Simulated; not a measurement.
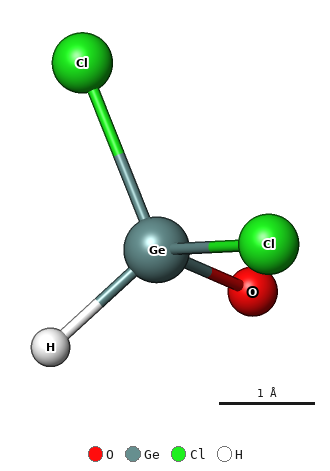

The input geometry (ball-and-stick view, seen at a tilt). Sticks mark near contacts. Bond lengths as drawn: Cl–Ge 2.14 Å, Ge–H 1.52 Å and Ge–O 1.75 Å.

# GeHCl₂O: geometry relaxation

GeHCl₂O, multiplicity 2, computed with r2SCAN/def2-SVP, UKS.

Figures and captions count atoms from 1; the log counts them from 0 in places.

The input
```yaml
crystal:
  periodic: [false, false, false]
  atoms:
    - symbol: O
      position_ang: [-0.161000, 1.291000, -0.614200]
    - symbol: Ge
      position_ang: [-0.065400, -0.148800, 0.378900]
    - symbol: Cl
      position_ang: [1.948500, -0.862600, 0.421700]
    - symbol: Cl
      position_ang: [-1.252400, -1.700600, -0.487400]
    - symbol: H
      position_ang: [-0.554000, 0.204900, 1.775700]
basis:
  gaussian: {orbitals: def2-SVP}
magnetization: {spin_polarized: true, initial_magnetization: 1}
hamiltonian: {xc: r2scan}
relax: {}
```

Machine: 1 thread of Arm Neoverse V2, 24 GiB of memory available, shared host.

Launch command:
```bash
dft run molecule.yaml --threads 1 --pin off --max-ram 3480MiB --events-out events.jsonl --progress --plain --runs-dir runs
```

Output
```
The last accepted step is kept in runs//last_step.txt (removed where the run ends without a failure and the disk answers)
Functional definition: r2SCAN
  name "r2SCAN"
  parameter k0 = 0.174
  parameter k1 = 0.065
  parameter a1 = 4.9479
  exchange = r2scan_x(k0 = k0, k1 = k1, a1 = a1)
  correlation = r2scan_c
942 factors; their error is unknown
mean field evaluation 1: about -83594.0516 eV, gradient 5.0e1 eV
mean field evaluation 2: about -83384.4681 eV, gradient 1.4e2 eV
mean field evaluation 4: about -83607.4004 eV, gradient 1.2e1 eV
mean field evaluation 8: about -83608.1603 eV, gradient 2.0e-1 eV
mean field evaluation 16: about -83608.0966 eV, gradient 2.2e-3 eV
mean field evaluation 32: about -83608.0966 eV, gradient 1.3e-5 eV
mean field -83608.09662705 eV, -3072.5408794408 hartree, gradient 7.1e-7 eV, S^2 0.754188; 3 other end points of the search recorded, 0 dependent functions left out
the calculation of the forces begins
reference -83608.09663446 eV, -3072.5408797131 hartree; 38, 37 occupied and 49, 50 virtual orbitals, 942 factors
relax step   1: F+E_penalty+E_count = -83608.09662705 eV  Δ(F+E_penalty+E_count) = +0.000e0 eV  max|allowed force component| = 6.902e-1 eV/Å  Δτ_max = 0.0000 Å  (167 SCF iters, accepted)
these checks for a lower state are left out or cut short: starts, cluster_reference, orbital_swaps, neighbouring_geometries, increment
942 factors; their error is unknown
mean field evaluation 64: about -83608.1098 eV, gradient 2.6e-5 eV
mean field -83608.10978324 eV, -3072.5413629220 hartree, gradient 4.8e-6 eV, S^2 0.754260; 0 other end points of the search recorded, 0 dependent functions left out
the calculation of the forces begins
reference -83608.10979065 eV, -3072.5413631942 hartree; 38, 37 occupied and 49, 50 virtual orbitals, 942 factors
relax step   2: F+E_penalty+E_count = -83608.10978324 eV  Δ(F+E_penalty+E_count) = -1.316e-2 eV  max|allowed force component| = 3.474e-1 eV/Å  Δτ_max = 0.0199 Å  (57 SCF iters, accepted)
these checks for a lower state are left out or cut short: starts, cluster_reference, orbital_swaps, neighbouring_geometries, increment
942 factors; their error is unknown
mean field -83608.11280334 eV, -3072.5414739084 hartree, gradient 8.0e-6 eV, S^2 0.754300; 0 other end points of the search recorded, 0 dependent functions left out
the calculation of the forces begins
reference -83608.11281074 eV, -3072.5414741803 hartree; 38, 37 occupied and 49, 50 virtual orbitals, 942 factors
relax step   3: F+E_penalty+E_count = -83608.11280334 eV  Δ(F+E_penalty+E_count) = -3.020e-3 eV  max|allowed force component| = 3.839e-2 eV/Å  Δτ_max = 0.0114 Å  (58 SCF iters, accepted)
these checks for a lower state are left out or cut short: starts, cluster_reference, orbital_swaps, neighbouring_geometries, increment
942 factors; their error is unknown
mean field -83608.11285346 eV, -3072.5414757503 hartree, gradient 4.5e-7 eV, S^2 0.754288; 0 other end points of the search recorded, 0 dependent functions left out
the calculation of the forces begins
reference -83608.11286086 eV, -3072.5414760221 hartree; 38, 37 occupied and 49, 50 virtual orbitals, 942 factors
relax step   4: F+E_penalty+E_count = -83608.11285346 eV  Δ(F+E_penalty+E_count) = -5.012e-5 eV  max|allowed force component| = 1.663e-2 eV/Å  Δτ_max = 0.0039 Å  (86 SCF iters, accepted)
these checks for a lower state are left out or cut short: starts, cluster_reference, orbital_swaps, neighbouring_geometries, increment
942 factors; their error is unknown
mean field evaluation 96: about -83608.1129 eV, gradient 3.0e-5 eV
mean field -83608.11286634 eV, -3072.5414762238 hartree, gradient 1.5e-7 eV, S^2 0.754292; 0 other end points of the search recorded, 0 dependent functions left out
the calculation of the forces begins
reference -83608.11287374 eV, -3072.5414764957 hartree; 38, 37 occupied and 49, 50 virtual orbitals, 942 factors
relax step   5: F+E_penalty+E_count = -83608.11286634 eV  Δ(F+E_penalty+E_count) = -1.289e-5 eV  max|allowed force component| = 8.425e-4 eV/Å  Δτ_max = 0.0012 Å  (86 SCF iters, accepted)
942 factors; their error is unknown
mean field evaluation 128: about -83608.1129 eV, gradient 8.2e-4 eV
mean field evaluation 160: about -83608.0204 eV, gradient 2.0e-6 eV
```

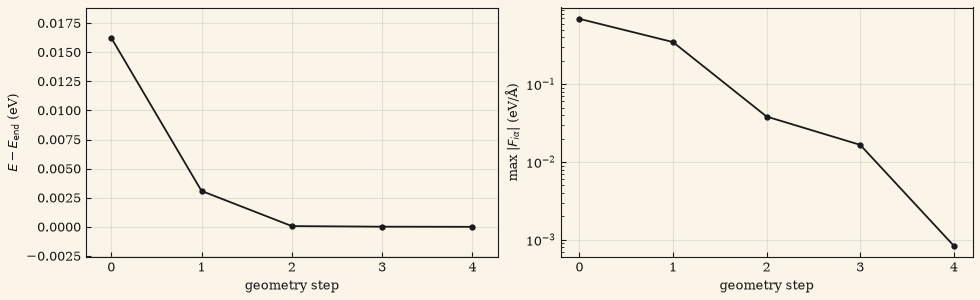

Progress of the relaxation, step by step (the first geometry is step 0 here and step 1 in the log).

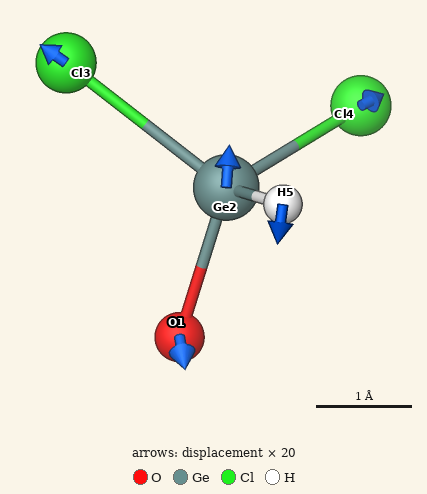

The starting structure with the displacements as blue arrows, magnified 20 times (ball-and-stick view, seen at a tilt). The two geometries are laid on each other by the best rigid fit. Over 4 geometry steps the energy falls by 0.016 eV. Largest force component: 0.69 eV/Å at the start, 0.00084 eV/Å at the end. Ge2 moves most after the best rigid fit: 0.023 Å. Largest moves by element: Ge 0.023 Å, O 0.022 Å, H 0.022 Å, Cl 0.017 Å. Among the contacts that change: O1–Ge2 1.752 → 1.782 Å, Ge2–H5 1.521 → 1.528 Å, Ge2–Cl3 2.137 → 2.142 Å. Among the angles that change: O1–Ge2–H5 108.2° → 105.5°. (Atoms are counted from 1 in the order of the input.)

```
mean field -83608.11286634 eV, -3072.5414762238 hartree, gradient 1.5e-7 eV, S^2 0.754292; 5 other end points of the search recorded, 0 dependent functions left out
the calculation of the forces begins
reference -83608.11287374 eV, -3072.5414764957 hartree; 38, 37 occupied and 49, 50 virtual orbitals, 942 factors
Total energy: -83608.11287374 eV, -3072.5414764957 hartree
Atom 0 at    -0.168210     1.309774    -0.604690 Å, force     0.000108     0.000186    -0.000302 eV/Å
Atom 1 at    -0.060032    -0.171276     0.380747 Å, force    -0.000455     0.000502     0.000842 eV/Å
Atom 2 at     1.965142    -0.867292     0.422539 Å, force     0.000610    -0.000090    -0.000026 eV/Å
Atom 3 at    -1.263054    -1.712574    -0.493687 Å, force    -0.000423    -0.000503    -0.000389 eV/Å
Atom 4 at    -0.558146     0.225269     1.769792 Å, force     0.000160    -0.000095    -0.000125 eV/Å
Dipole moment:    -0.095427     0.005837     0.330916 e Å
```

Trajectory as extended XYZ (Å, eV, eV/Å), 5 frames, from step=1 to step=5
```
5
Properties=species:S:1:pos:R:3:forces:R:3 step=1 energy=-83608.09663
O    -0.1610    1.2910   -0.6142   -0.0648   0.6675  -0.3882
Ge   -0.0654   -0.1488    0.3789    0.0757  -0.6902   0.3678
Cl    1.9485   -0.8626    0.4217    0.1442  -0.0127   0.0072
Cl   -1.2524   -1.7006   -0.4874   -0.1038  -0.0763  -0.0621
H    -0.5540    0.2049    1.7757   -0.0514   0.1117   0.0752
5
Properties=species:S:1:pos:R:3:forces:R:3 step=2 energy=-83608.10978
O    -0.1666    1.3004   -0.6027   -0.0251   0.3098  -0.1959
Ge   -0.0600   -0.1664    0.3766    0.0368  -0.3474   0.1886
Cl    1.9680   -0.8615    0.4259   -0.0321  -0.0004  -0.0111
Cl   -1.2694   -1.7088   -0.4932    0.0295   0.0151   0.0063
H    -0.5562    0.2203    1.7681   -0.0091   0.0229   0.0121
5
Properties=species:S:1:pos:R:3:forces:R:3 step=3 energy=-83608.11280
O    -0.1692    1.3115   -0.6028    0.0003   0.0152  -0.0161
Ge   -0.0601   -0.1702    0.3795    0.0043  -0.0384   0.0227
Cl    1.9649   -0.8697    0.4224   -0.0126   0.0109  -0.0012
Cl   -1.2617   -1.7147   -0.4936    0.0049   0.0160   0.0043
H    -0.5582    0.2270    1.7692    0.0030  -0.0037  -0.0097
5
Properties=species:S:1:pos:R:3:forces:R:3 step=4 energy=-83608.11285
O    -0.1678    1.3087   -0.6050   -0.0005   0.0005   0.0014
Ge   -0.0600   -0.1720    0.3812   -0.0046   0.0166   0.0004
Cl    1.9653   -0.8662    0.4225    0.0082  -0.0063   0.0008
Cl   -1.2636   -1.7117   -0.4940   -0.0036  -0.0095  -0.0026
H    -0.5582    0.2251    1.7700    0.0004  -0.0014   0.0000
5
Properties=species:S:1:pos:R:3:forces:R:3 step=5 energy=-83608.11287
O    -0.1682    1.3098   -0.6047    0.0001   0.0002  -0.0003
Ge   -0.0600   -0.1713    0.3807   -0.0005   0.0005   0.0008
Cl    1.9651   -0.8673    0.4225    0.0006  -0.0001   0.0000
Cl   -1.2631   -1.7126   -0.4937   -0.0004  -0.0005  -0.0004
H    -0.5581    0.2253    1.7698    0.0002  -0.0001  -0.0001
```

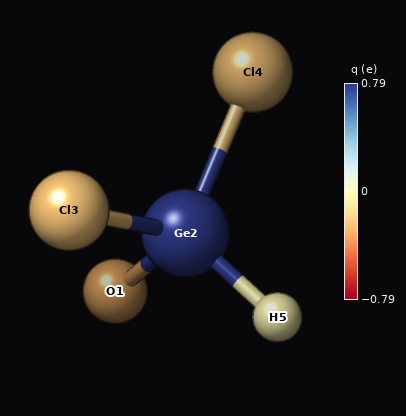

Mulliken charges, as the colour of each atom (ball-and-stick view, seen at a tilt; atoms are numbered from 1 in the order of the input). By element: O −0.28, Ge +0.75, Cl −0.22 and H −0.03 e.

Key numbers

- outcome: converged
- total energy: −3072.541476 hartree
- basis functions: 87
- largest force: 0.001 eV/Å
- ⟨S²⟩: 0.754
- SCF solution under orbital rotations: stable
- dipole moment: 1.65 D
- wall time: 3.1 min
- peak memory: 0.24 GiB
